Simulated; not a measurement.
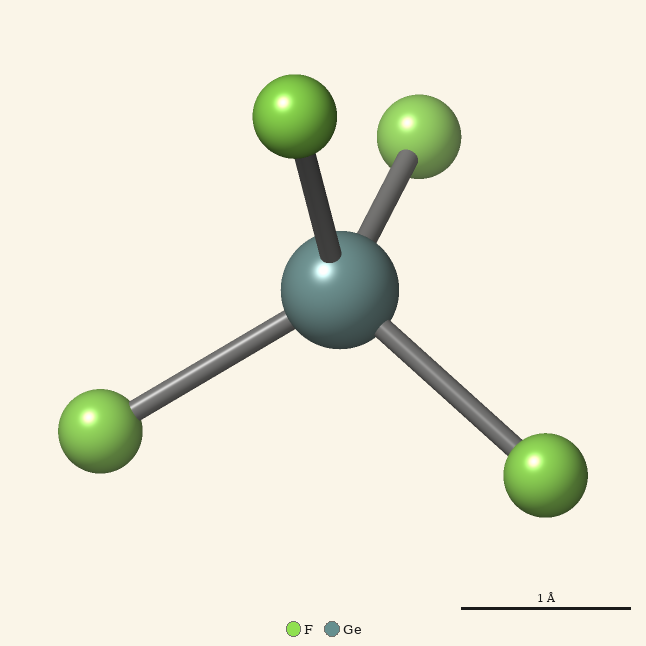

The picture comes from a calculation with the program.

Ball-and-stick drawing of a structure.

Q: Which formula does it have?

A: GeF4, 5 atoms: 1 germanium and 4 fluorine.

Q: Which point group does it belong to?

A: Td.

Q: How many sets of symmetry-equivalent atoms are there?

A: 2: 4 F, 1 Ge.

Q: Count the bonded pairs by element.

A: 4 F–Ge. Sticks follow a distance rule.

The PBE0-D4/def2-TZVP relaxation behind this (5 atoms in its input) took 6 s of wall time on 4 threads (processor not recorded). The program was a development build.
